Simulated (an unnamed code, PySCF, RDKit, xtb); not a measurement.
# C2H5F3Ge: which of the isomers drawn lies lowest?, part 2 of 2

Which of a sample of isomers of C2H5F3Ge is the most stable in the gas at 298.15 K, and what are its properties? The sample is small against all isomers, and the most stable one of this formula need not be in it.

xtb, the unnamed code and PySCF; isolated molecules. Earlier steps stand in the parts before.

## 11. c959a at CCSD(T)/def2-SVP

Input file input.yaml:

```yaml
basis:
  gaussian:
    orbitals: def2-SVP
crystal:
  periodic: [false, false, false]
  atoms:
    - {symbol: C, position_ang: [1.998030, 1.543558, -1.271852]}
    - {symbol: C, position_ang: [-0.338353, -0.364400, 0.108731]}
    - {symbol: F, position_ang: [2.215963, 0.306750, 1.460930]}
    - {symbol: F, position_ang: [0.425130, 2.339813, 1.138421]}
    - {symbol: F, position_ang: [-0.923248, -0.196389, -1.125235]}
    - {symbol: Ge, position_ang: [1.085977, 0.961548, 0.314363]}
    - {symbol: H, position_ang: [2.719148, 0.776947, -1.588419]}
    - {symbol: H, position_ang: [2.530023, 2.483238, -1.070082]}
    - {symbol: H, position_ang: [1.265312, 1.701756, -2.075574]}
    - {symbol: H, position_ang: [-1.092816, -0.231379, 0.901592]}
    - {symbol: H, position_ang: [0.077503, -1.382723, 0.189728]}
correlation:
  method: ccsd_t
  frozen_orbitals: {H: 0, Ge: 9, C: 1, F: 1}
total_charge: 0
```

The run is started by

```bash
dft run input.yaml --threads 2 --pin off --max-ram 4350MiB --events-out events.jsonl --progress --plain --runs-dir runs
```

The log of the run, cut to the lines that bear on the results:

```text
Warning: RAYON_NUM_THREADS=2 ignored (pool sized by the plan → 2); use --threads N
Functional definition: HF
  name "HF"
[...]
1250 factors; integrals over basis functions are off by at most 1.2e-3 eV
[...]
mean field -66718.08566623 eV, -2451.8444250911 hartree, gradient 9.4e-6 eV, S^2 0.000000; 0 other end points of the search recorded, 0 dependent functions left out
14 core orbitals not correlated: weight in the atoms' cores, before any rotation towards them, 1.000 or more for the frozen orbitals, at most 0.000 for the correlated occupied ones
reference -66718.08566623 eV, -2451.8444250911 hartree; 24, 24 occupied and 89, 89 virtual orbitals, 1250 factors
second order -28.88485267 eV of doubles, -0.00000000 eV of singles
cycle   1  -28.84691453 eV  change    3.8e-2 eV  update   1.2e-1
[...]
cycle   9  -29.66041945 eV  change   -2.8e-6 eV  update   1.4e-5
perturbative correction -0.64367245 eV, -0.0236545263 hartree
Total energy: -66748.38975812 eV, -2452.9580799275 hartree
```

Run time: 2 min. Hardware: 2 threads of AMD EPYC (Zen 3), shared host; peak memory 0.88 GiB.

## 12. The ranking

Energies in kcal/mol from c307b; G adds the thermal terms to the CCSD(T)/def2-SVP + MP2/def2-TZVPP - MP2/def2-SVP energy. The columns left of the relaxed level are at the tight-binding geometries.

| label | SMILES | spin | GFN2-xTB | HF/STO-3G | r2SCAN-D4/def2-SVP | PBE0-D3(BJ)/def2-SVP | HF/def2-SVP | MP2/def2-SVP | CCSD(T)/def2-SVP + MP2/def2-TZVPP - MP2/def2-SVP | G | share at equilibrium | T1 |
| --- | --- | --- | --- | --- | --- | --- | --- | --- | --- | --- | --- | --- |
| c307b | C[CH2][Ge]([F])([F])[F] | singlet | 0.0 | 0.0 | 0.0 | 0.0 | 0.0 | 0.0 | 0.0 | 0.0 | 100.0 % | 0.011 |
| c959a | [CH3][Ge]([F])([F])[CH2]F | singlet | 29.5 | 14.3 | 33.1 | 31.1 | 32.6 | 38.0 | 34.2 | 32.4 | < 0.1 % | 0.011 |
| c414b | FC[CH2][GeH]([F])[F] | singlet | 24.3 | 17.6 | 34.0 | 32.4 | 32.6 | 37.8 | 36.9 | 35.9 | < 0.1 % | 0.011 |

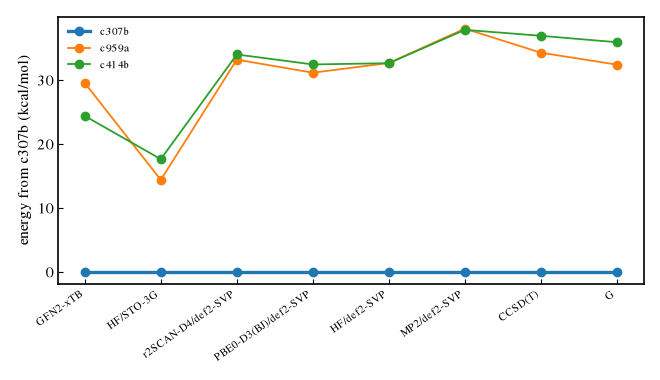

The finalists at each level, measured from c307b.

Lowest found: c307b, `C[CH2][Ge]([F])([F])[F]`, a singlet. Bond lengths: C1–C2 1.525 Å, C2–Ge6 1.920 Å, F3–Ge6 1.721 Å, F4–Ge6 1.719 Å, F5–Ge6 1.721 Å, C1–H7 1.100 Å, C1–H8 1.100 Å, C1–H9 1.100 Å, C2–H10 1.101 Å, C2–H11 1.102 Å. Some angles: C1–C2–Ge6 112.3°, C2–Ge6–F3 112.8°, C2–Ge6–F4 114.3°, C2–Ge6–F5 112.9°, F3–Ge6–F4 105.6°, F3–Ge6–F5 105.0°, F4–Ge6–F5 105.5°, C1–C2–H10 112.1°, C1–C2–H11 112.1°, Ge6–C2–H10 106.5°.

```xyz
11

C    -1.7549   -0.8418    0.4294
C    -1.3235    0.6076    0.2323
F    -0.4165    0.1872   -2.6330
F     0.5808    2.3976   -1.3578
F     1.4806   -0.1018   -0.6896
Ge    0.0586    0.7815   -1.0892
H    -0.9162   -1.4700    0.7640
H    -2.5473   -0.9089    1.1895
H    -2.1471   -1.2757   -0.5022
H    -0.9284    1.0521    1.1594
H    -2.1568    1.2463   -0.1009
```

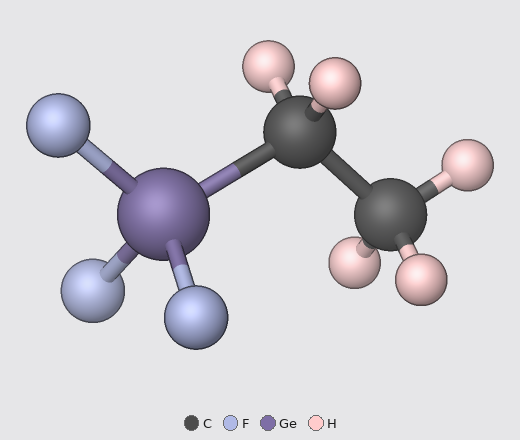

The lowest structure found, seen from a chosen angle (carbon dark grey, fluorine light blue, germanium purple, hydrogen pink).

## 13. Density, orbitals and dipole (PBE0/def2-SVPD)

Input file input.yaml:

```yaml
crystal:
  periodic: [false, false, false]
  atoms:
    - {symbol: C, position_ang: [-1.754916, -0.841751, 0.429431]}
    - {symbol: C, position_ang: [-1.323524, 0.607587, 0.232313]}
    - {symbol: F, position_ang: [-0.416531, 0.187207, -2.632990]}
    - {symbol: F, position_ang: [0.580754, 2.397604, -1.357840]}
    - {symbol: F, position_ang: [1.480552, -0.101831, -0.689573]}
    - {symbol: Ge, position_ang: [0.058585, 0.781483, -1.089229]}
    - {symbol: H, position_ang: [-0.916169, -1.469999, 0.763967]}
    - {symbol: H, position_ang: [-2.547314, -0.908886, 1.189531]}
    - {symbol: H, position_ang: [-2.147098, -1.275747, -0.502197]}
    - {symbol: H, position_ang: [-0.928432, 1.052147, 1.159434]}
    - {symbol: H, position_ang: [-2.156819, 1.246262, -0.100911]}
basis:
  gaussian: {orbitals: def2-SVPD}
hamiltonian: {xc: {name: PBE0}}
output: {forces: true, orbitals: {seedname: orbitals}}
```

The run is started by

```bash
dft run input.yaml --threads 2 --pin off --max-ram 4350MiB --events-out events.jsonl --progress --plain --runs-dir runs
```

The log of the run, cut to the lines that bear on the results:

```text
Warning: RAYON_NUM_THREADS=2 ignored (pool sized by the plan → 2); use --threads N
[... 2 set-up lines as earlier in the session ...]
[...]
1657 factors; their error is unknown
[...]
mean field -66796.26531553 eV, -2454.7174742108 hartree, gradient 6.6e-5 eV, S^2 0.000000; 0 other end points of the search recorded, 0 dependent functions left out
[...]
reference -66796.26535362 eV, -2454.7174756109 hartree; 38, 38 occupied and 149, 149 virtual orbitals, 1657 factors
[...]
Atom 6 at    -0.916169    -1.469999     0.763967 Å, force    -0.049396     0.022938    -0.002490 eV/Å
Atom 7 at    -2.547314    -0.908886     1.189531 Å, force     0.042107     0.025549    -0.036802 eV/Å
Atom 8 at    -2.147098    -1.275747    -0.502197 Å, force     0.003397     0.014175     0.052684 eV/Å
Atom 9 at    -0.928432     1.052147     1.159434 Å, force    -0.011081    -0.025490    -0.041349 eV/Å
Atom 10 at    -2.156819     1.246262    -0.100911 Å, force     0.035901    -0.033414     0.008102 eV/Å
Dipole moment:    -0.612908    -0.115186     0.580305 e Å
```

Run time: 29 s. Hardware: 2 threads of AMD EPYC (Zen 3), shared host; peak memory 0.64 GiB.

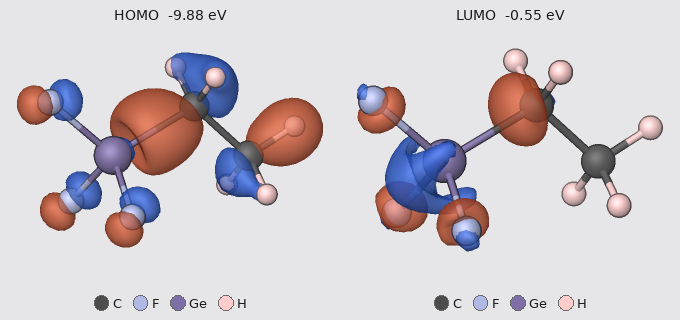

Frontier orbitals of this run, surfaces at ±0.2 Å^-3/2.

## 14. Electronic excitations (TD-PBE0/def2-SVPD)

An in-house driver calls PySCF's response routines at TD-PBE0/def2-SVPD; it has no typed input.

The log of the run:

```text
coarse grid: 46040 points
cycle   1  E = -2454.5617094655  dE = -2.630e-01  |g| = 9.697e-01  |ddm| = 4.419e+00
cycle   2  E = -2454.3383757626  dE =  2.233e-01  |g| = 1.570e+00  |ddm| = 3.073e+00
cycle   3  E = -2454.7155297089  dE = -3.772e-01  |g| = 9.577e-02  |ddm| = 1.672e+00
cycle   4  E = -2454.7171820890  dE = -1.652e-03  |g| = 3.924e-02  |ddm| = 1.753e-01
cycle   5  E = -2454.7175124191  dE = -3.303e-04  |g| = 4.262e-03  |ddm| = 3.889e-02
cycle   6  E = -2454.7175160036  dE = -3.584e-06  |g| = 1.283e-03  |ddm| = 8.335e-03
final grid: 97128 points
cycle   7  E = -2454.7174960330  dE =  3.002e-08  |g| = 1.422e-03  |ddm| = 4.615e-03
cycle   8  E = -2454.7174958032  dE =  2.299e-07  |g| = 1.690e-03  |ddm| = 3.574e-03
cycle   9  E = -2454.7174965161  dE = -7.130e-07  |g| = 1.673e-04  |ddm| = 1.935e-03
cycle  10  E = -2454.7174965206  dE = -4.417e-09  |g| = 2.238e-05  |ddm| = 1.551e-04
cycle  11  E = -2454.7174965206  dE = -5.912e-11  |g| = 6.718e-06  |ddm| = 2.927e-05
converged SCF energy = -2454.7174965206

Static polarisability (au): isotropic 51.388, principal 46.627 48.806 58.731

Singlet excitations
state   eV       nm        f      main configurations
  1   8.2045    151.1   0.15702   H->L 0.97
  2   9.0184    137.5   0.00057   H-1->L 0.97
  3   9.0831    136.5   0.11894   H->L+1 0.93
  4   9.4544    131.1   0.00005   H-3->L 0.92
  5   9.4966    130.6   0.00086   H->L+2 0.66, H-4->L 0.28
  6   9.6202    128.9   0.02839   H->L+3 0.47, H-5->L 0.23, H-2->L 0.19
  7   9.7345    127.4   0.00883   H->L+3 0.49, H-5->L 0.23, H-2->L 0.20
  8   9.7865    126.7   0.02427   H-4->L 0.57, H->L+2 0.29

Triplet excitations (Tamm-Dancoff, eV): 7.3945 8.5489 8.7598
```

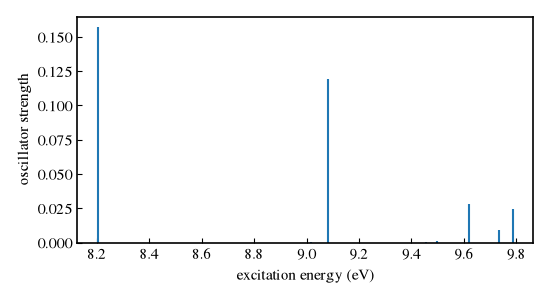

Vertical excitations as sticks.

The roots found:

| excited state | energy (eV) | strength |
| --- | --- | --- |
| 1 | 8.204 | 0.1570 |
| 2 | 9.018 | 0.0006 |
| 3 | 9.083 | 0.1189 |
| 4 | 9.454 | 0.0001 |
| 5 | 9.497 | 0.0009 |
| 6 | 9.620 | 0.0284 |
| 7 | 9.735 | 0.0088 |
| 8 | 9.787 | 0.0243 |

## 15. NMR shieldings (GIAO PBE0/pcSseg-1)

An in-house driver calls PySCF's response routines at GIAO PBE0/pcSseg-1; it has no typed input.

The log of the run:

```text
coarse grid: 46040 points
cycle   1  E = -2454.7903611329  dE = -2.770e-01  |g| = 1.310e+00  |ddm| = 3.108e+00
cycle   2  E = -2454.5122214135  dE =  2.781e-01  |g| = 1.925e+00  |ddm| = 1.778e+00
cycle   3  E = -2454.9876199403  dE = -4.754e-01  |g| = 1.607e-01  |ddm| = 1.145e+00
cycle   4  E = -2454.9909250080  dE = -3.305e-03  |g| = 7.279e-02  |ddm| = 1.360e-01
cycle   5  E = -2454.9918257506  dE = -9.007e-04  |g| = 7.288e-03  |ddm| = 5.174e-02
cycle   6  E = -2454.9918374934  dE = -1.174e-05  |g| = 2.330e-03  |ddm| = 7.465e-03
cycle   7  E = -2454.9918385685  dE = -1.075e-06  |g| = 3.152e-04  |ddm| = 1.638e-03
final grid: 97128 points
cycle   8  E = -2454.9918167754  dE = -7.558e-08  |g| = 2.985e-04  |ddm| = 6.800e-04
cycle   9  E = -2454.9918167746  dE =  7.558e-10  |g| = 3.027e-04  |ddm| = 3.728e-04
cycle  10  E = -2454.9918167919  dE = -1.724e-08  |g| = 3.082e-05  |ddm| = 1.879e-04
cycle  11  E = -2454.9918167920  dE = -1.273e-10  |g| = 1.285e-05  |ddm| = 2.479e-05
converged SCF energy = -2454.9918167920

GIAO shielding tensors (ppm)
atom      isotropic    diamagn.    paramagn.     s11        s22        s33       span
  0 C      177.252     246.844     -69.592    172.084    172.178    187.495     15.412
  1 C      172.943     255.106     -82.163    161.272    172.947    184.611     23.339
  2 F      331.484     476.670    -145.187    261.702    320.526    412.223    150.521
  3 F      323.187     476.175    -152.988    256.382    304.869    408.309    151.927
  4 F      331.386     478.387    -147.001    261.817    320.144    412.198    150.381
  5 Ge    1350.392    2756.217   -1405.825   1267.307   1289.344   1494.527    227.221
  6 H       29.911      30.331      -0.420     24.572     28.886     36.276     11.703
  7 H       29.887      27.442       2.445     24.711     26.908     38.041     13.330
  8 H       29.909      28.848       1.061     24.559     28.902     36.265     11.705
  9 H       29.848      31.258      -1.411     24.546     28.310     36.687     12.140
 10 H       29.848      28.662       1.186     24.543     28.316     36.686     12.143
```

Isotropic shieldings, averaged over atoms that the bond graph makes equivalent (absolute, not shifts):

| atoms | shielding (ppm) |
| --- | --- |
| C1 | 177.3 |
| C2 | 172.9 |
| F3, F4, F5 | 328.7 |
| Ge6 | 1350.4 |
| H7, H8, H9 | 29.90 |
| H10, H11 | 29.85 |

## 16. The cation at the same geometry (PBE0/def2-SVPD)

input.yaml: that of step 13 with these lines changed.

```diff
@@ -16,3 +16,4 @@
   gaussian: {orbitals: def2-SVPD}
+total_charge: 1
+magnetization: {spin_polarized: true, initial_magnetization: 1}
 hamiltonian: {xc: {name: PBE0}}
-output: {forces: true, orbitals: {seedname: orbitals}}
```

The run is started by

```bash
dft run input.yaml --threads 2 --pin off --max-ram 4350MiB --events-out events.jsonl --progress --plain --runs-dir runs
```

The log of the run, cut to the lines that bear on the results:

```text
Warning: RAYON_NUM_THREADS=2 ignored (pool sized by the plan → 2); use --threads N
[... 2 set-up lines as earlier in the session ...]
[...]
1657 factors; their error is unknown
[...]
mean field -66784.24401351 eV, -2454.2756995099 hartree, gradient 3.7e-5 eV, S^2 0.754460; 2 other end points of the search recorded, 0 dependent functions left out
reference -66784.24405495 eV, -2454.2757010329 hartree; 38, 37 occupied and 149, 150 virtual orbitals, 1657 factors
Total energy: -66784.24405495 eV, -2454.2757010329 hartree
```

It took 44 s on 2 threads of AMD EPYC (Zen 3), shared host; peak memory 0.84 GiB.

Difference from the parent: 12.02 eV.

## 17. The anion at the same geometry (PBE0/def2-SVPD)

Input file input.yaml:

```yaml
basis:
  gaussian:
    orbitals: def2-SVPD
crystal:
  periodic: [false, false, false]
  atoms:
    - symbol: C
      position_ang: [-1.754916, -0.841751, 0.429431]
    - symbol: C
      position_ang: [-1.323524, 0.607587, 0.232313]
    - symbol: F
      position_ang: [-0.416531, 0.187207, -2.632990]
    - symbol: F
      position_ang: [0.580754, 2.397604, -1.357840]
    - symbol: F
      position_ang: [1.480552, -0.101831, -0.689573]
    - symbol: Ge
      position_ang: [0.058585, 0.781483, -1.089229]
    - symbol: H
      position_ang: [-0.916169, -1.469999, 0.763967]
    - symbol: H
      position_ang: [-2.547314, -0.908886, 1.189531]
    - symbol: H
      position_ang: [-2.147098, -1.275747, -0.502197]
    - symbol: H
      position_ang: [-0.928432, 1.052147, 1.159434]
    - symbol: H
      position_ang: [-2.156819, 1.246262, -0.100911]
total_charge: -1
magnetization:
  spin_polarized: true
  initial_magnetization: 1
hamiltonian:
  xc: {name: PBE0}
scf:
  lower_state_search: "off"
```

The run is started by

```bash
dft run input.yaml --threads 2 --pin off --max-ram 4350MiB --events-out events.jsonl --progress --plain --runs-dir runs
```

The log of the run, cut to the lines that bear on the results:

```text
Warning: RAYON_NUM_THREADS=2 ignored (pool sized by the plan → 2); use --threads N
[... 2 set-up lines as earlier in the session ...]
[...]
1657 factors; their error is unknown
[...]
mean field -66795.34038146 eV, -2454.6834835106 hartree, gradient 6.4e-6 eV, S^2 0.750693; 0 other end points of the search recorded, 0 dependent functions left out
reference -66795.34042157 eV, -2454.6834849848 hartree; 39, 38 occupied and 148, 149 virtual orbitals, 1657 factors
Total energy: -66795.34042157 eV, -2454.6834849848 hartree
Checks for a lower state left out: stability, starts, cluster_reference, orbital_swaps, neighbouring_geometries, increment
```

Run time: 28 s. Hardware: 2 threads of AMD EPYC (Zen 3), shared host; peak memory 0.74 GiB.

Parent less the species with the added electron: -0.92 eV. The extra electron isn't bound at this geometry, so the number measures the basis, not the molecule.

## 18. The triplet at the same geometry (PBE0/def2-SVPD)

Input file input.yaml:

```yaml
crystal:
  periodic: [false, false, false]
  atoms:
    - {symbol: C, position_ang: [-1.754916, -0.841751, 0.429431]}
    - {symbol: C, position_ang: [-1.323524, 0.607587, 0.232313]}
    - {symbol: F, position_ang: [-0.416531, 0.187207, -2.632990]}
    - {symbol: F, position_ang: [0.580754, 2.397604, -1.357840]}
    - {symbol: F, position_ang: [1.480552, -0.101831, -0.689573]}
    - {symbol: Ge, position_ang: [0.058585, 0.781483, -1.089229]}
    - {symbol: H, position_ang: [-0.916169, -1.469999, 0.763967]}
    - {symbol: H, position_ang: [-2.547314, -0.908886, 1.189531]}
    - {symbol: H, position_ang: [-2.147098, -1.275747, -0.502197]}
    - {symbol: H, position_ang: [-0.928432, 1.052147, 1.159434]}
    - {symbol: H, position_ang: [-2.156819, 1.246262, -0.100911]}
basis:
  gaussian: {orbitals: def2-SVPD}
total_charge: 0
magnetization: {spin_polarized: true, initial_magnetization: 2}
hamiltonian: {xc: pbe0}
```

The run is started by

```bash
dft run input.yaml --threads 2 --pin off --max-ram 4350MiB --events-out events.jsonl --progress --plain --runs-dir runs
```

The log of the run, cut to the lines that bear on the results:

```text
Warning: RAYON_NUM_THREADS=2 ignored (pool sized by the plan → 2); use --threads N
[... 2 set-up lines as earlier in the session ...]
[...]
1657 factors; their error is unknown
[...]
mean field -66788.73713551 eV, -2454.4408186981 hartree, gradient 2.8e-5 eV, S^2 2.004887; 2 other end points of the search recorded, 0 dependent functions left out
reference -66788.73717863 eV, -2454.4408202825 hartree; 39, 37 occupied and 148, 150 virtual orbitals, 1657 factors
Total energy: -66788.73717863 eV, -2454.4408202825 hartree
```

Run time: 39 s. Hardware: 2 threads of AMD EPYC (Zen 3), shared host; peak memory 0.84 GiB.

It lies 7.53 eV above the singlet.

## 19. Summary of results

What follows sums up all 2 parts.

```
                                           quantity                                                                    value
                             lowest structure found                                         C[CH2][Ge]([F])([F])[F], singlet
                                      next finalist            [CH3][Ge]([F])([F])[CH2]F, singlet, 32.4 kcal/mol higher in G
          share at equilibrium, among the finalists                                                                  100.0 %
                                             funnel  21 starts, 19 minima at GFN2-xTB, 9 screening runs, 3 relaxed, 3 ranked
                     dipole moment (PBE0/def2-SVPD)                                                                   4.09 D
                       HOMO energy (PBE0/def2-SVPD)                                                                 -9.88 eV
                       LUMO energy (PBE0/def2-SVPD)                                                                 -0.55 eV
                     HOMO–LUMO gap (PBE0/def2-SVPD)                                                                  9.33 eV
              lowest excitation (TD-PBE0/def2-SVPD)                                                      8.20 eV (f = 0.157)
lowest triplet excitation, same level, Tamm-Dancoff                                                                  7.39 eV
                         vertical ionisation energy                                                                 12.02 eV
                         vertical electron affinity                       -0.92 eV (unbound: the value depends on the basis)
                      vertical triplet less singlet                                                                 +7.53 eV
```

**Reading.** The search ends on `C[CH2][Ge]([F])([F])[F]`. The margin of 32.4 kcal/mol over the next finalist is beyond the usual error of the last level; it says nothing of structures that weren't ranked. GFN2-xTB, HF/STO-3G, r2SCAN-D4/def2-SVP, PBE0-D3(BJ)/def2-SVP, HF/def2-SVP and MP2/def2-SVP already put its bonding pattern lowest among the structures in one piece. Lowest found is not proven lowest: the search is finite, and each finalist counts with one conformer. Only 13 drawn patterns were tried, so whole families of isomers are missing, and the result ranks this sample alone.
